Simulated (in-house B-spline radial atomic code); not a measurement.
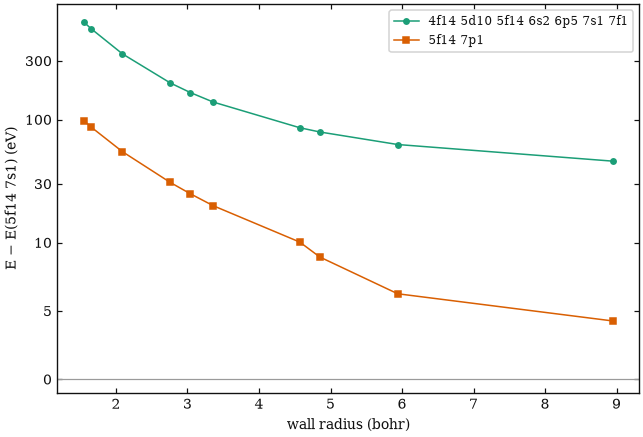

No⁺ (Z = 102, 101 electrons) in the configuration [Rn] 5f14 7s1. It is put inside a hard spherical wall of varying radius. Theory: Dirac-Hartree-Fock, average of configuration, Fermi nucleus, hard spherical wall, basis-set limit (computed with an in-house B-spline radial code). The plot shows the energy of other fillings against the starting one at the same radius, on a scale that is linear within ±10 eV and logarithmic beyond.

Does confinement change the order of these fillings?

Against 5f14 7s1: 4f14 5d10 5f14 6s2 6p5 7s1 7f1 lies 45.9 eV above it at 8.95 bohr and never crosses it, ending at 621.1 eV at 1.55 bohr; 5f14 7p1 lies 4.26 eV above it at 8.95 bohr and never crosses it, ending at 98.1 eV at 1.55 bohr. At the tightest wall the lowest of the fillings run is 5f14 7s1; others weren't tried.

Cost: 30 timed runs behind this needed 0.69 to 1.1 s of wall time each (median 0.86 s), on one thread (processor not recorded).
